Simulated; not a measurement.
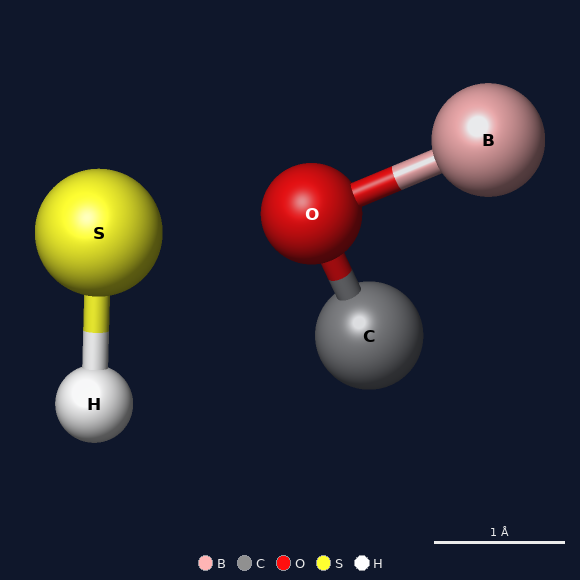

The structure as it stands in the input.

Input file:

```yaml
crystal:
  periodic: [false, false, false]
  atoms:
    - {symbol: B, position_ang: [0.384314, -1.834078, -1.156718]}
    - {symbol: C, position_ang: [-0.048506, -0.948226, 0.504049]}
    - {symbol: O, position_ang: [-0.405232, -0.699212, -0.574742]}
    - {symbol: S, position_ang: [-0.422598, 1.391773, -1.368307]}
    - {symbol: H, position_ang: [-0.034181, 1.796574, -0.147089]}
basis:
  gaussian: {orbitals: def2-SVP}
hamiltonian: {xc: pbe, dispersion: d4}
relax: {f_tol: 0.03, max_steps: 250}
```

It was started with:

```sh
dft run in.yaml --threads 2 --pin off --events-out ev --progress --plain --max-ram 4352MiB
```

Output (its end):

```
mean field -14588.88918357 eV, -536.1317887919 hartree, gradient 7.3e-6 eV, S^2 0.000000; 4 other end points of the search recorded, 0 dependent functions left out
the calculation of the forces begins
reference -14588.88920914 eV, -536.1317897314 hartree; 18, 18 occupied and 47, 47 virtual orbitals, 718 factors
Total energy: -14588.98613439 eV, -536.1353516689 hartree
Atom 0 at     0.091742    -2.047115    -1.010615 Å, force     0.001245    -0.016401     0.000078 eV/Å
Atom 1 at     0.079796    -1.167625     0.473287 Å, force     0.001018    -0.008199    -0.009399 eV/Å
Atom 2 at    -0.054149    -0.609186    -0.659140 Å, force    -0.000985     0.017146     0.014294 eV/Å
Atom 3 at    -0.354468     1.588135    -1.431387 Å, force    -0.000337     0.003912    -0.008304 eV/Å
Atom 4 at    -0.289123     1.942622    -0.114952 Å, force    -0.000940     0.003543     0.003330 eV/Å
Dipole moment:    -0.015207     0.268891     0.208144 e Å
```

The run behind this (5 atoms in its input) needed 14 s of wall time on 2 threads of Arm Neoverse V2. The host was shared, so the time is rough. The program was a development build.
